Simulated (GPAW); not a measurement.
Property calculation of SiH₃S

SiH₃S, multiplicity 2, computed with PBE/real-space grid, UKS, scalar-relativistic datasets (GPAW 26.7.0).

The geometry comes from this level: GFN2-xTB.

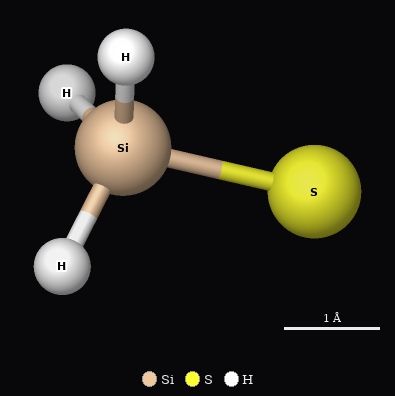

**Figure 1.** The structure as given in the input (ball-and-stick view, seen at a tilt). Bond lengths as drawn: H–Si 1.46 Å and S–Si 2.12 Å.

**The input (run.py)**
```python
import numpy as np
from ase.io.zmatrix import parse_zmatrix
from ase.units import Debye
from gpaw import GPAW

system = parse_zmatrix("""
Si
S 1 2.11886
H 1 1.456401 2 106.98322
H 1 1.456554 3 112.03199 2 116.55667
H 1 1.456903 3 112.20654 4 126.85338
""")
system.center(vacuum=4.5)
system.set_initial_magnetic_moments([0.5, 0.5, 0.0, 0.0, 0.0])

calc = GPAW(mode='fd',
            xc='PBE',
            h=0.2,
            maxiter=100,
            symmetry='off',
            occupations={'name': 'fermi-dirac', 'width': 0.02, 'fixmagmom': True},
            txt='-')
system.calc = calc

energy = system.get_potential_energy()
print(f'Energy: {energy:.5f} eV')
forces = system.get_forces()
print('Forces (eV/Ang)')
for symbol, f in zip(system.symbols, forces):
    print(f'{symbol:2} {f[0]:9.4f} {f[1]:9.4f} {f[2]:9.4f}')
dipole = system.get_dipole_moment() / Debye
print(f'Dipole = {np.linalg.norm(dipole):.3f} D')
```

Machine: 1 thread of AMD EPYC (Zen 3), 189 GiB of memory available, shared host.

Command:
```bash
OMP_NUM_THREADS=1 python run.py
```

**Log**
```
__  _  _
 | _ |_)|_||  |
 |__||  | ||/\| - 26.7.0

units:  Angstrom and eV
cores:  1
OpenMP: False

Versions:
  Python: 3.12.14
  ASE:    3.29.0
  Numpy:  2.5.5
  Scipy:  1.18.1
  Libxc:  7.0.0

Input parameters:
  mode=FD(),
  h=0.2,
  maxiter=100,
  occupations=Occupations(name='fermi-dirac', width=0.02, fixmagmom=True),
  symmetry=Symmetry(point_group=False, time_reversal=False),
  xc=XC(name='PBE')

Diagonalizing LCAO Hamiltonian
Converting LCAO to fd mode
        .---------------------------.
       /|                           |
      / |                           |
     /  |                           |
    /   |                           |
   /    |                           |
  /     |                           |
 *      |                           |
 |      |                           |
 |      |                           |
 |      |      HH                   |
 |      |       Si   S              |
 |      |                           |
 |      |      H                    |
 |      .---------------------------.
 |     /                           /
 |    /                           /
 |   /                           /
 |  /                           /
 | /                           /
 |/                           /
 *---------------------------*

Atoms  # Å, Bohr magnetons
|   | symbol |        x |        y |        z |    initial magnetic moments |
|---|--------|----------|----------|----------|-----------------------------|
| 0 |     Si | 4.925403 | 5.202967 | 5.706178 | ( 0.0000,  0.0000,  0.5000) |
| 1 |      S | 7.044263 | 5.202967 | 5.706178 | ( 0.0000,  0.0000,  0.5000) |
| 2 |      H | 4.500000 | 6.595855 | 5.706178 | ( 0.0000,  0.0000,  0.0000) |
| 3 |      H | 4.507677 | 4.504086 | 6.913911 | ( 0.0000,  0.0000,  0.0000) |
| 4 |      H | 4.508822 | 4.500000 | 4.500000 | ( 0.0000,  0.0000,  0.0000) |

Unit cell  # Å
| periodic |         x |         y |         z |   lengths |    angles |
|----------|-----------|-----------|-----------|-----------|-----------|
|       no | 11.544263 |  0.000000 |  0.000000 | 11.544263 | 90.000000 |
|       no |  0.000000 | 11.095855 |  0.000000 | 11.095855 | 90.000000 |
|       no |  0.000000 |  0.000000 | 11.413911 | 11.413911 | 90.000000 |

Number of symmetries: 1
Symmetry operations  # r_c * U_cc + t_c -> r_c
|   | kind |            matrix            |
|---|------|------------------------------|
| 0 |  E   |  1, 0, 0,  0, 1, 0,  0, 0, 1 |

BZ-sampling:
  Number of BZ points: 1
  Number of IBZ points: 1

  Monkhorst-Pack size: [1, 1, 1]
  Monkhorst-Pack shift: [0, 0, 0]

K-points  # in reciprocal-cell coordinates
|   |                                coordinates |     weight |
|---|--------------------------------------------|------------|
| 0 | (  0.00000000,   0.00000000,   0.00000000) | 1.00000000 |

Uniform wave function grid shape: (np.int64(55), np.int64(55), np.int64(55))
Spin-components: 2 (collinear spins)
Bands:           11
Projectors:      19
Spin-degeneracy: 1
Datatype:        float64

  Storage: CPU
  Wave functions: 29_282_000 bytes (29_282_000 per core)

Parallelization:
  kpt:    1
  domain: 1
  band:   1

Density:
  Valence electrons: 13.0
  Components: 2
  Grid points: [56 56 56]
  Charge: 0.0  # |e|

Potential:
  Grid points: [56 56 56]

species:
  Si:
    name:    Silicon
    Z:       14.0
    valence: 4
    core:    10
    charge:  0.0  # [|e|]
    file:    Si.PBE.gz
    compensation charges:
      type: gauss
      rc: 0.33  # [Å]
      lmax: 2
    cutoffs:
      filter: 1.86  # [Å]
      core: 2.06  # [Å]
    projectors
    | kind |    occ | energy [eV] | rcut [Å] |
    |------|--------|-------------|----------|
    |   3s |  2.000 |     -10.812 |    1.058 |
    |   3p |  2.000 |      -4.081 |    1.058 |
    |    s |        |      16.399 |    1.058 |
    |    p |        |      23.130 |    1.058 |
    |    d |        |       0.000 |    1.058 |

    Using partial waves for Si as LCAO basis

  S:
    name:    Sulfur
    Z:       16.0
    valence: 6
    core:    10
    charge:  0.0  # [|e|]
    file:    S.PBE.gz
    compensation charges:
      type: gauss
      rc: 0.24  # [Å]
      lmax: 2
    cutoffs:
      filter: 1.77  # [Å]
      core: 1.66  # [Å]
    projectors
    | kind |    occ | energy [eV] | rcut [Å] |
    |------|--------|-------------|----------|
    |   3s |  2.000 |     -17.254 |    0.974 |
    |   3p |  4.000 |      -7.008 |    0.979 |
    |    s |        |       9.957 |    0.974 |
    |    p |        |      20.203 |    0.979 |
    |    d |        |       0.000 |    0.900 |

    Using partial waves for S as LCAO basis

  H:
    name:    Hydrogen
    Z:       1.0
    valence: 1
    core:    0
    charge:  0.0  # [|e|]
    file:    H.PBE.gz
    compensation charges:
      type: gauss
      rc: 0.15  # [Å]
      lmax: 2
    cutoffs:
      filter: 0.85  # [Å]
      core: 0.53  # [Å]
    projectors
    | kind |    occ | energy [eV] | rcut [Å] |
    |------|--------|-------------|----------|
    |   1s |  1.000 |      -6.494 |    0.476 |
    |    s |        |      20.717 |    0.476 |
    |    p |        |       0.000 |    0.476 |

    Using partial waves for H as LCAO basis

Reference energy: -18781.434635  # eV

eigensolver:
  PPCG
  Converge bands: occupied
  niter=2

density mixing:
  MSR1-Mixer
  Pratt-step length: 0.05
  Maximum mixing coefficient: 0.75
  Old densities: 10
  SVD Regularization: 0.005
  Good broyden scale: 1.0
  Trust region scale: 1.0
  Backstep threshold: 4.0
  History deletion threshold: 6.0
  Fourier metric: weight=20.0, sigma=0.015

occupation numbers:
  Fixed magnetic moment: 1.000
  Fermi-Dirac:
    width: 0.0200  # eV

FastPoissonSolver using
    Stencil: 6*3+1=19 point O(h^6) finite-difference Laplacian
    FFT axes: []
    FST axes: [np.int64(0), np.int64(1), np.int64(2)]

xc functional:
  name: PBE with 2 nearest neighbor stencil
interpolation: tri-quintic # 5. degree polynomial

Initialization done in: 6.877 s

convergence criteria:
- Maximum [total energy] change in last 3 cyles: 0.0005 eV / valence electron
- Maximum integral of absolute [dens]ity change: 0.0001 electrons / valence electron
- Maximum integral of absolute [eigenst]ate change: 4e-08 eV^2 / valence electron
maximum number of iterations: 100

SCF iterations
|iter     |     time |      energy | eigst |  dens |  magmom |
|---------|----------|-------------|-------|-------|---------|
|iter:   1| 00:00:10 |  -19.083810 | +0.99 |       |  +0.9948|
|iter:   2| 00:00:16 |  -19.050914 | -0.10 | -0.60 |  +0.9950|
|iter:   3| 00:00:21 |  -18.299659 | +0.11 | -0.63 |  +0.9987|
|iter:   4| 00:00:28 |  -18.270893 | -0.48 | -1.13 |  +0.9995|
|iter:   5| 00:00:34 |  -18.276669 | -1.39 | -1.55 |  +0.9998|
|iter:   6| 00:00:40 |  -18.280134 | -1.95 | -1.68 |  +0.9999|
|iter:   7| 00:00:46 |  -18.295600 | -1.81 | -1.78 |  +1.0000|
|iter:   8| 00:00:53 |  -18.285236 | -1.91 | -1.44 |  +0.9999|
|iter:   9| 00:00:59 |  -18.280303 | -2.33 | -1.60 |  +1.0000|
|iter:  10| 00:01:07 |  -18.278649 | -2.07 | -1.87 |  +1.0000|
|iter:  11| 00:01:14 |  -18.278697c| -3.20 | -2.44 |  +1.0000|
|iter:  12| 00:01:21 |  -18.278644c| -3.27 | -2.42 |  +1.0000|
|iter:  13| 00:01:28 |  -18.278661c| -4.03 | -2.98 |  +1.0000|
|iter:  14| 00:01:35 |  -18.278679c| -4.62 | -2.87 |  +1.0000|
|iter:  15| 00:01:41 |  -18.278640c| -4.15 | -2.75 |  +1.0000|
|iter:  16| 00:01:49 |  -18.278654c| -4.93 | -3.18 |  +1.0000|
|iter:  17| 00:01:55 |  -18.278635c| -5.03 | -2.80 |  +1.0000|
|iter:  18| 00:02:01 |  -18.278636c| -4.63 | -3.27 |  +1.0000|
|iter:  19| 00:02:08 |  -18.278636c| -5.58 | -3.64 |  +1.0000|
|iter:  20| 00:02:15 |  -18.278636c| -6.61 | -3.95 |  +1.0000|
|iter:  21| 00:02:22 |  -18.278636c| -6.53 | -3.93 |  +1.0000|
|iter:  22| 00:02:28 |  -18.278637c| -6.48 | -4.29c|  +1.0000|
|iter:  23| 00:02:34 |  -18.278637c| -7.59c| -4.81c|  +1.0000|

Converged in 23 steps
SCF loop duration: 146.961 s (6.390 s/step)
Energy contributions relative to reference atoms: (reference = -18781.434635)

Energy contributions:
  Kinetic:          25.274536
  Coulomb:         -26.270647
  Zero:              0.133009
  External:          0.000000
  Xc:              -17.401675
  Entropy:          -0.027721
  Spinorbit:         0.000000
  ----------------------------
  Free energy:     -18.292497
  Extrapolated:    -18.278637

dipole moment: (-0.296273, 0.001423, -0.000241)  # |e|*Ang

Total magnetic moment: (0.000000, 0.000000, 1.000000)

Local magnetic moments
|        x |        y |         z |
|----------|----------|-----------|
| 0.000000 | 0.000000 | -0.000597 |  # Si   0
| 0.000000 | 0.000000 |  0.452384 |  # S    1
| 0.000000 | 0.000000 |  0.010913 |  # H    2
| 0.000000 | 0.000000 |  0.010808 |  # H    3
| 0.000000 | 0.000000 |  0.010774 |  # H    4

Fermi levels: -3.892, -5.978
Eigenvalues  # (at kpt = [0.000, 0.000, 0.000])
| band index |      eig [eV] | occ [0-1] |      eig [eV] | occ [0-1] |
|------------|---------------|-----------|---------------|-----------|
|          0 |       -17.959 |     1.000 |       -17.288 |     1.000 |
|          1 |       -13.357 |     1.000 |       -13.189 |     1.000 |
|          2 |        -9.353 |     1.000 |        -9.205 |     1.000 |
|          3 |        -9.340 |     1.000 |        -9.194 |     1.000 |
|          4 |        -8.396 |     1.000 |        -8.148 |     1.000 |
|          5 |        -6.864 |     1.000 |        -5.978 |     0.508 |
|          6 |        -6.843 |     1.000 |        -5.977 |     0.492 |
|          7 |        -0.957 |     0.000 |        -0.868 |     0.000 |
|          8 |        -0.416 |     0.000 |        -0.343 |     0.000 |
|          9 |        -0.002 |     0.000 |         0.079 |     0.000 |
|         10 |         0.038 |     0.000 |         0.123 |     0.000 |

Gap: 5.020 eV
Transition (v -> c):
  (s=1, k=0, n=6, [0.00, 0.00, 0.00]) -> (s=0, k=0, n=7, [0.00, 0.00, 0.00])
No difference between direct/indirect transitions
vacuum-level: 0.000  # V
Energy: -18.27864 eV

Forces  # eV/Ang
|        x |        y |        z |
|----------|----------|----------|
|  0.87216 | -0.01815 | -0.00204 |  # Si   0
|  0.31791 |  0.01413 | -0.00352 |  # S    1
| -0.42539 |  0.65610 | -0.00449 |  # H    2
| -0.43020 | -0.33548 |  0.57408 |  # H    3
| -0.43000 | -0.32681 | -0.56772 |  # H    4

Force computation time: 0.176  # s
Forces (eV/Ang)
Si    0.8722   -0.0182   -0.0020
S     0.3179    0.0141   -0.0035
H    -0.4254    0.6561   -0.0045
H    -0.4302   -0.3355    0.5741
H    -0.4300   -0.3268   -0.5677
Dipole = 1.423 D
```

**Summary**

```json
{"quantity": "outcome", "value": "converged"}
{"quantity": "energy relative to the program's reference atoms", "value": "−18.2786 eV"}
{"quantity": "largest force", "value": "0.872 eV/Å"}
{"quantity": "dipole moment", "value": "1.42 D"}
{"quantity": "wall time", "value": "2.6 min"}
{"quantity": "peak memory", "value": "0.62 GiB"}
```

**Notes**

Further notes kept with the run: fractional occupations.
